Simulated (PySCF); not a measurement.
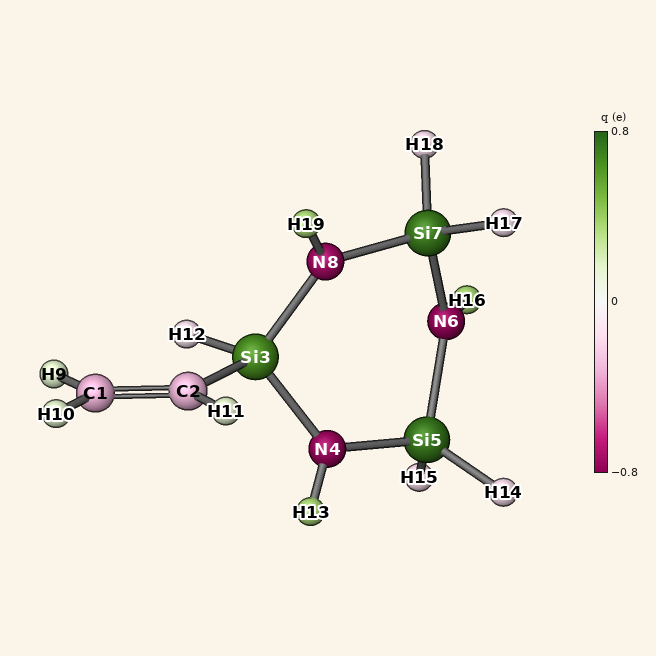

Atoms are coloured by their ESP-fitted charges. The geometry was computed by an optimisation with PBE0-D3(BJ)/def2-SVP. No frequency run is at hand to confirm it as a minimum. Level of theory: PBE0/pcSseg-1, gas phase (PySCF 2.14.0).

List the ESP-fitted charges.

```tsv
atom	value (e)
C1	−0.32
C2	−0.30
Si3	0.65
N4	−0.75
Si5	0.72
N6	−0.77
Si7	0.71
N8	−0.74
H9	0.16
H10	0.16
H11	0.16
H12	−0.12
H13	0.34
H14	−0.15
H15	−0.16
H16	0.36
H17	−0.15
H18	−0.15
H19	0.34
```

The PBE0/pcSseg-1 NMR shielding run behind this (19 atoms in its input) took 33 s of wall time on one thread of Arm Neoverse V2, with a peak memory of 1 GiB. The host was shared, so the time is rough.
